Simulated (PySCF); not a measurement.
# C$_{2}$H$_{10}$AsNSi (SMILES CN[SiH2][AsH]C): what the fields show

The calculation's input:

```
{"job": {"kind": "uv", "xc": "wB97X-D", "basis": "def2-SVPD", "nstates": 8, "ntriplets": 3}, "charge": 0, "multiplicity": 1}
C     -2.886856    -0.235807     0.058371
N     -1.606890     0.087463    -0.514828
Si    -0.129388    -0.316788     0.264588
As     1.550111     0.421734    -1.154335
C      3.013879    -0.386459    -0.105316
H     -3.207428     0.491392     0.813071
H     -2.811805    -1.208934     0.537530
H     -3.651267    -0.286698    -0.719319
H     -1.642533     0.939068    -1.056787
H     -0.155681    -1.785139     0.399871
H     -0.022651     0.176972     1.660368
H      1.647451     1.766987    -0.470743
H      2.910581    -0.189976     0.960391
H      3.982684    -0.011119    -0.437028
H      3.005380    -1.466017    -0.257747
```

Launched as:

```sh
OMP_NUM_THREADS=1 python probes_run.py task.json out
```

Geometry: GFN2-xTB.

Theory: wB97X-D/def2-SVPD, SCF density, gas phase in PySCF.

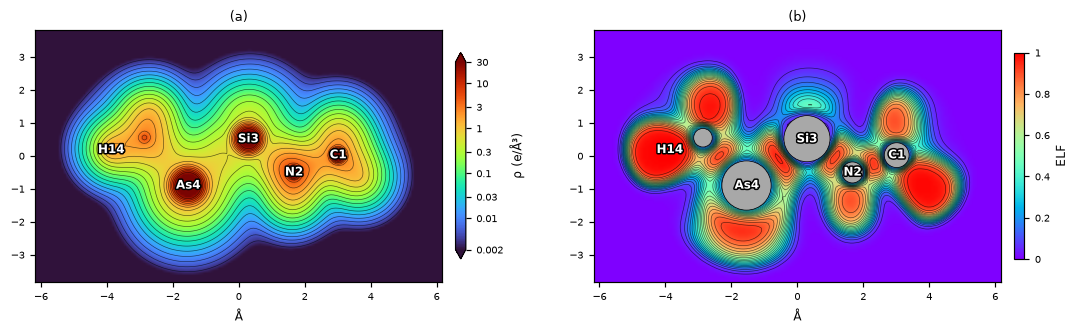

Figure 1. (a) electron density; (b) electron localisation function on the plane of atoms C1, N2 and Si3. Grey discs cover the atomic cores in the ELF map.

Question: Interpret the plot.

Answer:
- The plane passes through C, N, Si, As and H nuclei.
- C–N (1.44 Å): ρ at the midpoint is about 1.9 e/Å³; the ELF peaks at about 0.95 between the atoms, as expected for localised, covalent bonding.
- Si–N (1.72 Å): ρ at the midpoint is about 1.1 e/Å³; the ELF peaks at about 0.90 between the atoms: a shared but strongly polarised pair.
- Si–As (2.32 Å): ρ is about 0.71 e/Å³ halfway; the ELF peaks at about 0.95 between the atoms: localised, covalent bonding.
- The ELF also peaks beside As4, away from the bonds: lone-pair regions.

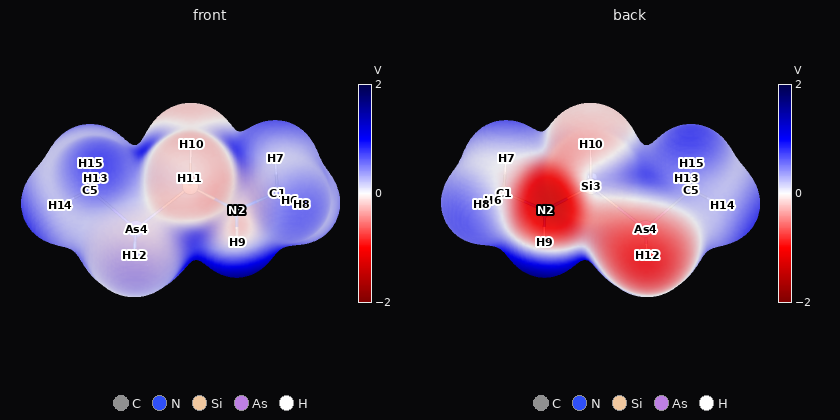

Figure 2. The molecular electrostatic potential painted on the density surface at 0.002 e/bohr³, seen from the front and from behind; red is negative and blue positive.

Question: Where is the surface potential most negative and most positive?

Answer: The most negative region (about −1.2 V, or −28 kcal/mol for a unit charge) lies over N2, the most positive (about +1.6 V, or +37 kcal/mol for a unit charge) over H9. N2 is a likely acceptor of a hydrogen bond.

Timing: the TDDFT wB97X-D/def2-SVPD run behind this (15 atoms in its input) took 84 s (wall time) on one thread of Arm Neoverse N1, with a peak memory of 0.88 GiB. The host was shared with other jobs.
